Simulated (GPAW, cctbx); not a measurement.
# Convergence of structure factors with the cutoff: K₂WBr₆

K₂WBr₆ (space group Fm3̄m, No. 225); a = 10.558 Å. Three structure factors of the conventional cell, by PBE in GPAW, with cutoffs from 250 eV to 750 eV on a 3 × 3 × 3 mesh. The geometry is the one relaxed with PBE.

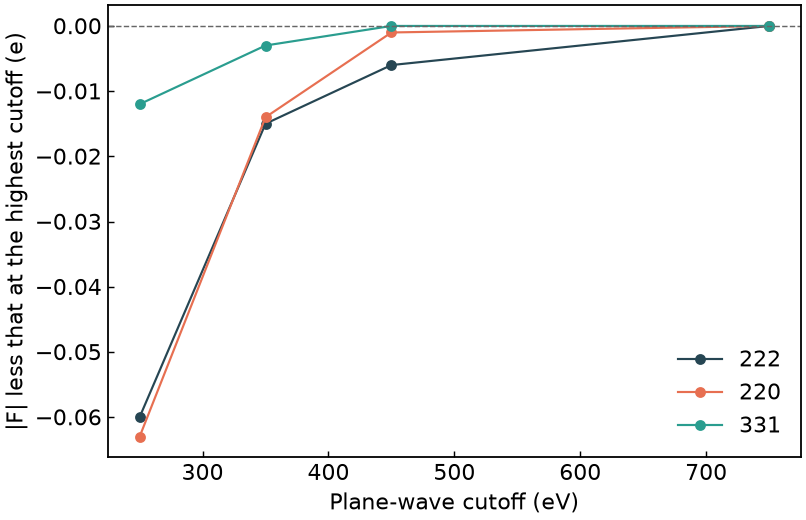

At 250 eV the worst of the three is off by 0.063 e from the last run. From 450 eV on, all three stay within 0.01 e of it. Bonding changes these structure factors by 2.13, 1.51 and 0.82 e, so even the coarsest run gives the change well.

Values given without a source come from calculations.

What the underlying runs cost (K2WBr6), on shared hosts:

| program | run | level | atoms | k-mesh | cutoff | hardware | runs | wall time |
| --- | --- | --- | --- | --- | --- | --- | --- | --- |
| GPAW | SCF and density | PBE | 9 | 3×3×3 | 450 eV | 4 MPI ranks of Intel Xeon Platinum 8488C (Sapphire Rapids) | 1 | 30 s |
| cctbx | structure factors | – | – | – | – | 1 thread of Intel Xeon Platinum 8488C (Sapphire Rapids) | 4 | 0.33 to 0.67 s each |
| GPAW | SCF and density | PBE | 9 | 3×3×3 | 250 eV | 4 MPI ranks of Intel Xeon Platinum 8488C (Sapphire Rapids) | 1 | 13 s |
| GPAW | SCF and density | PBE | 9 | 3×3×3 | 350 eV | 4 MPI ranks of Intel Xeon Platinum 8488C (Sapphire Rapids) | 1 | 26 s |
| GPAW | SCF and density | PBE | 9 | 3×3×3 | 750 eV | 4 MPI ranks of Intel Xeon Platinum 8488C (Sapphire Rapids) | 1 | 42 s |

Each time is that of one step. Some steps read the files of earlier runs, which need not all be listed here.
